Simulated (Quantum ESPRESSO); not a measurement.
# Energy and gap at +3 % biaxial strain: Al2SeTe, 1 layer

Method. Quantum ESPRESSO 7.5 driven by ASE, PBE, GBRV ultrasoft, ESM (bc1); atomic heights clamped; cell area 13.506 Å² at zero strain.

```
strain (%)  energy (meV a cell)  gap on the mesh (eV)
        −3                88.13                 1.465
      −1.5                21.14                 1.590
         0                 0.00                 1.702
      +1.5                19.49                 1.802
```

**Question.** What are energy and gap at +3 %, and how stiff is the sheet?

**Worked estimate.** About zero, E'' = (21.14 + 19.49 − 2 × 0.00)/1.5² = 18.06 meV per %² and E' = (19.49 − 21.14)/3 = −0.55 meV per %. With E = A K ε², where K = (C11 + C22)/2 + C12 (C11 + C12 for a hexagonal sheet), K = 18.06 × 10/(2 × 13.506) × 16.02 = 107 N/m. The parabola gives E(+3 %) = 0.00 + 3 × (−0.55) + 4.5 × 18.06 = 79.6 meV. Continuing the last slope, the gap is 2 × 1.802 − 1.702 = 1.902 eV.

**Check.** E = 75.0 meV and the gap 1.709 eV. The parabola misses by +4.6 meV, too high, since bonds soften under tension. The gap's line misses by +0.193 eV: the gap is not linear in strain.

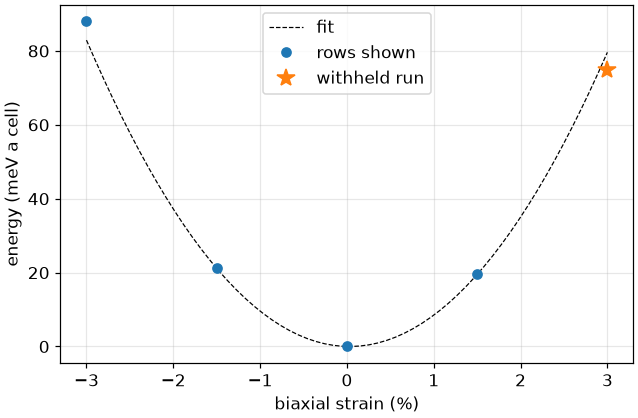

The rows shown, the fit and the withheld run.

**Limits.** Clamped heights stiffen sheets with several planes. Semilocal gap, no spin-orbit coupling.

The run (Quantum ESPRESSO, whole script of 5 runs, PBE, Al2TeSe, k-mesh 12×12×1, cutoff 40 Ry) took 6.4 min on 2 MPI ranks of Arm Neoverse V1, shared host.

[Logs are printed without paths, hosts, clocks, repeated set-up lines and the standing remarks that a program may print on its own settings, such as how far it seeks lower states.]
